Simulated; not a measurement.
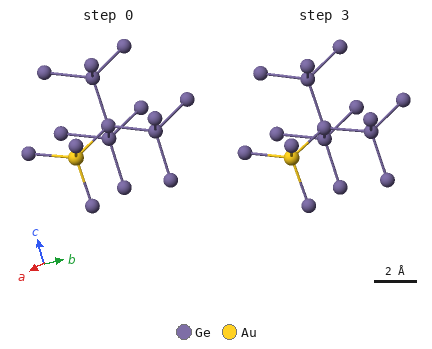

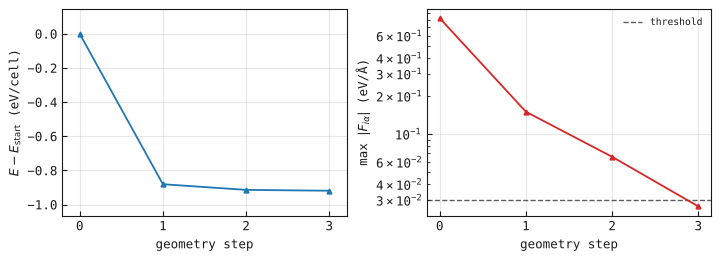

First and last geometry of a relaxation of a defect cell of composition Ge127Au (cell charge −2), with the history of the run. A ball-and-stick model of the atoms within 4.2 Å of the atom that moves most (axes of the cell of the calculation), seen slightly off an axis.

The atoms of the start lie slightly off their symmetric places, so part of the fall in energy undoes that.

All numbers below come from DFT, PBEsol, PAW, plane waves. Set-up: plane-wave cutoff 420 eV; k-point mesh 1 × 1 × 1; mesh shifted by (0.25, 0.25, 0.25); collinear spin; atoms relaxed in a fixed cell; force threshold 0.03 eV/Å; at most 80 steps.

Q: Did the run converge, and what did it change?

A: It converged. Over 3 geometry steps the energy falls by 0.919 eV per cell of the calculation. Largest force component: 0.83 eV/Å at the start, 0.027 eV/Å at the end. The largest move is that of a Ge atom, 0.11 Å roughly along [1 −1 −3]. By element the largest moves are Ge 0.11 Å, Au 0.06 Å. The cell stays as it was. Among the contacts that change: Au–Ge 2.475 → 2.422 Å, Ge–Ge 2.484 → 2.431 Å, Ge–Ge 2.434 → 2.486 Å, Ge–Ge 2.502 → 2.457 Å. Bond angles that change, for instance: Ge–Au–Ge 109.4° → 104.5°, Ge–Ge–Au 108.3° → 112.7°, Ge–Au–Ge 111.6° → 107.9°.

Limits of the set-up: the cell is charged, on a uniform background, and energies carry no finite-size correction.

The PBEsol relaxation behind this (128 atoms in its input) took 39 s on one NVIDIA GB300 GPU, with 8 threads of Arm Neoverse V2. Command: `dft run in.yaml --threads 8 --pin off --max-ram 118750MiB --runs-dir r --events-out ev --progress --plain --backend cuda --devices 0,`. The host was shared with other jobs. The program was a development build.
